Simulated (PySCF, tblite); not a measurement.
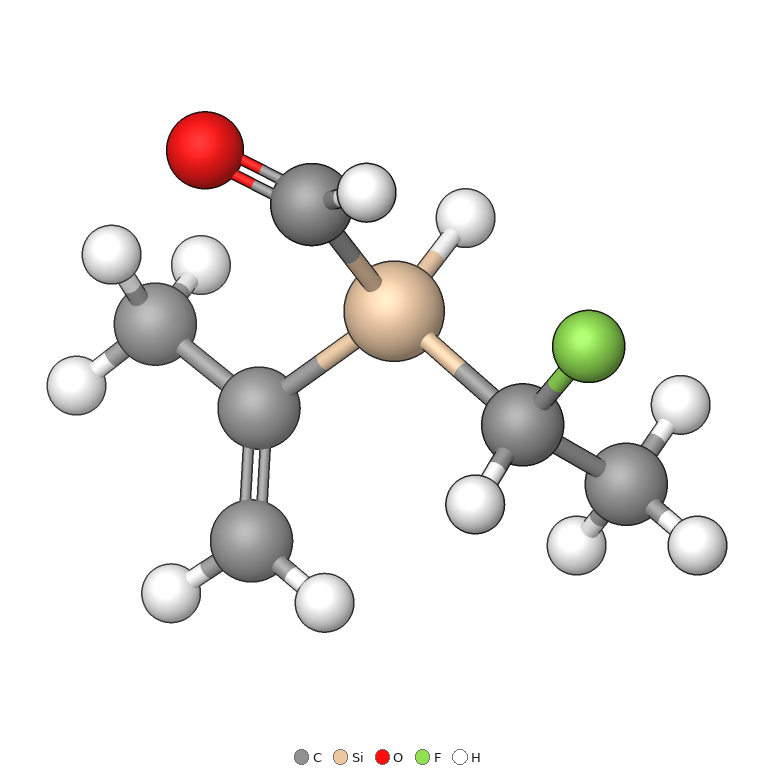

Ball-and-stick drawing of a structure. Double and triple bonds are drawn as two and three sticks.

The geometry was computed by an optimisation with GFN2-xTB. A GFN2-xTB frequency run at this geometry shows a minimum.

What is the molecular formula?

Answer. C₆H₁₁FOSi, 20 atoms: 6 carbon, 11 hydrogen, 1 fluorine, 1 oxygen and 1 silicon.

What is its SMILES?

Answer. C=C(C)[Si@@H](C=O)[C@@H](C)F

Count the bonded pairs by element.

Answer. 10 C–H, 3 C–C, 3 C–Si, 1 C–O, 1 C–F, 1 Si–H.

More results for the same structure follow; atom numbers are the same in all pictures, views and colours differ.

**Geometry**

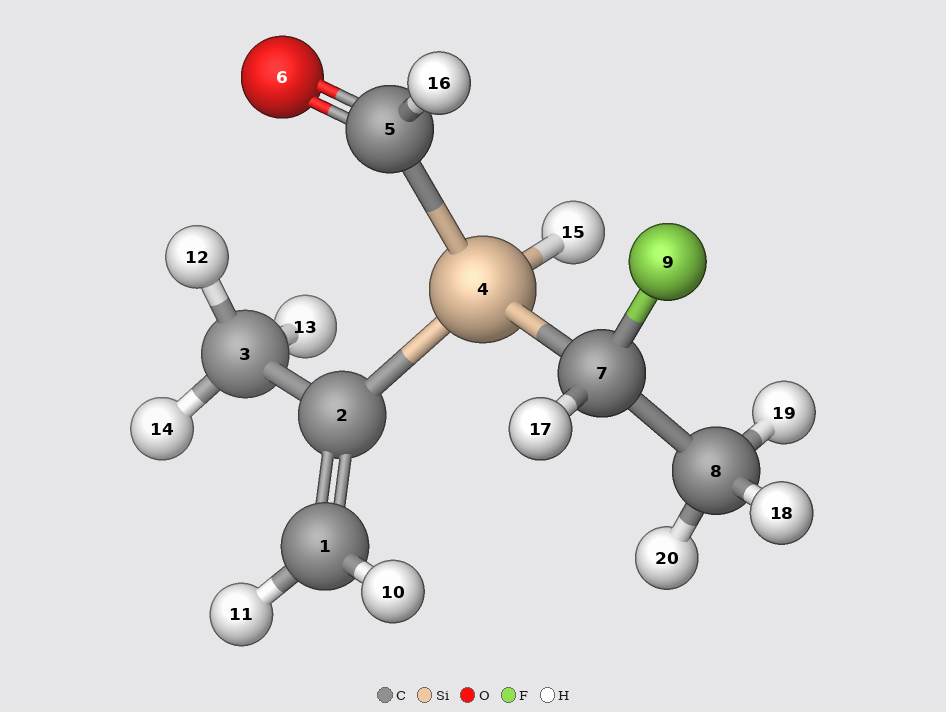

A GFN2-xTB frequency run at this geometry shows a minimum.

Which atoms are bonded, and how long are the bonds? Leave out bonds to hydrogen.

| bond | length (Å) | order |
| --- | --- | --- |
| C1–C2 | 1.329 | double |
| C2–C3 | 1.498 | single |
| C2–Si4 | 1.888 | single |
| Si4–C5 | 1.931 | single |
| Si4–C7 | 1.925 | single |
| C5–O6 | 1.205 | double |
| C7–C8 | 1.518 | single |
| C7–F9 | 1.397 | single |

**Electronic properties**

A GFN2-xTB frequency run at this geometry shows a minimum. Method: PBE0/pcSseg-1, gas phase (PySCF 2.14.0).

What is the HOMO energy (Kohn–Sham orbital)?

Answer. −6.79 eV.

Estimate the dipole moment.

Answer. 2.90 D.

Estimate the HOMO–LUMO gap.

Answer. 5.31 eV.

**Quadrupole coupling**

A GFN2-xTB frequency run at this geometry shows a minimum. Electric field gradients from the ground-state density, PBE0/pcSseg-1 (PySCF 2.14.0), non-relativistic apart from any core potentials.

Give the largest field-gradient component, the quadrupole coupling constant and the asymmetry for 17O at O6 (Q = −25.6 mb), 2H at H10 (Q = 2.86 mb), 2H at H11 (Q = 2.86 mb).

| atom | V_zz (a.u.) | e²qQ/h (MHz) | η |
| --- | --- | --- | --- |
| O6 | −2.182 | 13.12 | 0.65 |
| H10 | 0.338 | 0.227 | 0.06 |
| H11 | 0.331 | 0.223 | 0.05 |

**NMR shielding**

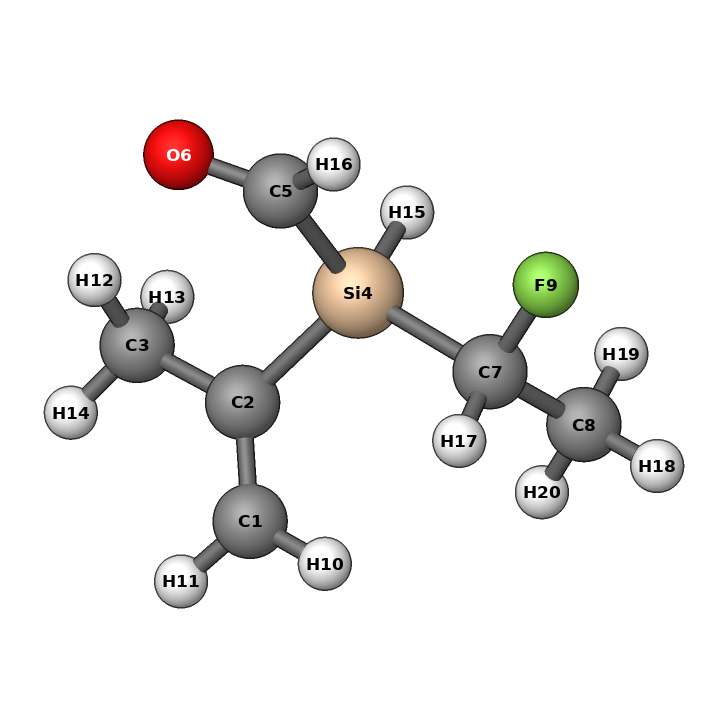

A GFN2-xTB frequency run at this geometry shows a minimum. Level of theory: GIAO PBE0/pcSseg-1 NMR shielding, non-relativistic, gas phase (PySCF 2.14.0). Principal shieldings σ11 ≤ σ22 ≤ σ33, span Ω = σ33 − σ11, skew κ = 3(σiso − σ22)/Ω.

Give the shielding tensors of the Si atoms.

```json
{"atom": "Si4", "σ11": "355.8", "σ22": "393.9", "σ33": "453.2", "σiso": "401.0", "Ω": "97.5", "κ": "0.22"}
```

Shieldings and span in ppm.

**Charges**

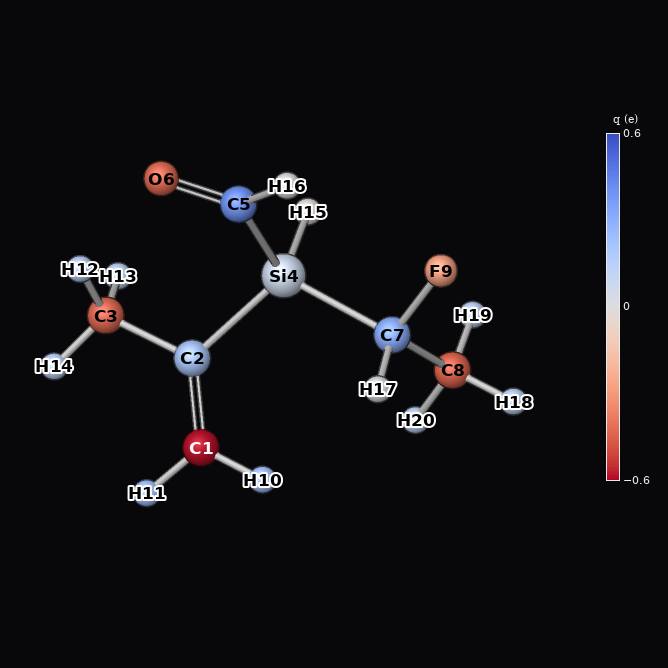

Atoms are coloured by their ESP-fitted charges. A GFN2-xTB frequency run at this geometry shows a minimum. Method: PBE0/pcSseg-1, gas phase (PySCF 2.14.0).

Which atom carries the highest charge (most positive or least negative)?

Answer. C5 (0.39 e).

And the lowest?

Answer. C1 (−0.58 e).

List the ESP-fitted charges.

```csv
atom,value (e)
C1,−0.58
C2,0.19
C3,−0.42
Si4,0.07
C5,0.39
O6,−0.42
C7,0.30
C8,−0.43
F9,−0.28
H10,0.20
H11,0.22
H12,0.14
H13,0.13
H14,0.13
H15,−0.03
H16,−0.01
H17,0.02
H18,0.13
H19,0.13
H20,0.11
```

The geometry is semi-empirical. Around Si such bond lengths and angles can be off by a tenth of an ångström or more and by several degrees, and values that hang on the shape move with them.

Wall time with 20 atoms in the input: PBE0/pcSseg-1 NMR shielding in PySCF, 80 s, on one thread of Arm Neoverse N1. Time covers all that its run computed. The hosts were shared, so times are rough.
